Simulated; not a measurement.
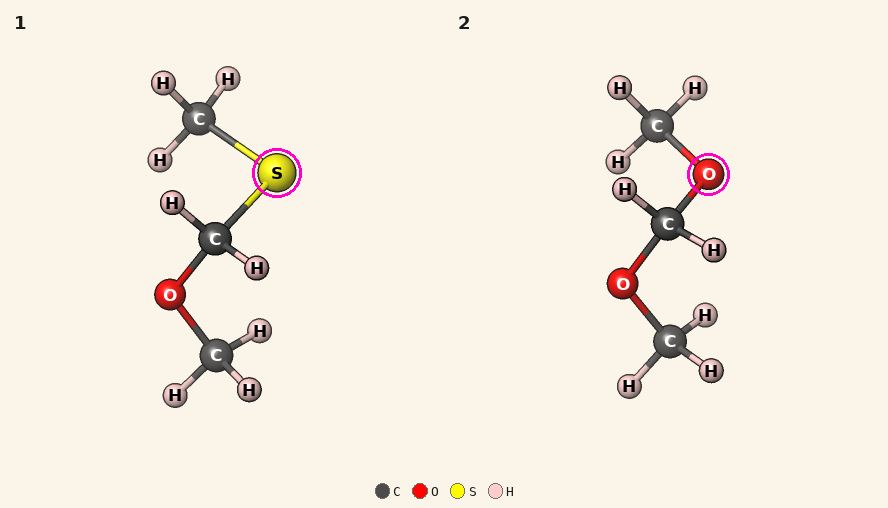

2 molecules with one skeleton, seen from the same side and at one scale; the atom that differs is circled. Each species is neutral and a spin singlet. Computed geometries: PBE0-D4/def2-TZVP optimisations, one conformation each. Properties computed with an electronic-structure code.

One atom differs, called X below: S in panel 1, O in panel 2. Their formulas are C3H8OS (`COCSC`), C3H8O2 (`COCOC`).

> In which is the harmonic zero-point energy higher (PBE0-D4/def2-TZVP)?

In panel 2 (X = O).

> In which is the HOMO energy (Kohn–Sham orbital) higher (PBE0-D4/def2-TZVPP)?

In panel 1 (X = S).

Give the values. With PBE0-D4/def2-TZVP: mean length of X–C (Å), angle C–X–C (°), dipole moment (D), harmonic zero-point energy (kJ/mol). With PBE0-D4/def2-TZVPP: HOMO energy (Kohn–Sham orbital) (eV), HOMO–LUMO gap (eV).

```tsv
quantity	1 (S)	2 (O)	2 − 1
mean length of X–C (Å)	1.804	1.400	−0.404
angle C–X–C (°)	98.9	113.2	+14.3
dipole moment (D)	0.50	0.23	−0.27
harmonic zero-point energy (kJ/mol)	287.4	298.5	+11.1
HOMO energy (Kohn–Sham orbital) (eV)	−6.56	−7.86	−1.30
HOMO–LUMO gap (eV)	7.54	9.34	+1.80
```

Time and hardware: 6 timed runs behind this (inputs of 13 atoms) took 2.2 s to 3.2 min of wall time each (median 25 s), on 4 threads of Arm Neoverse V1 or Arm Neoverse V2. The hosts were shared, and the program was a development build.
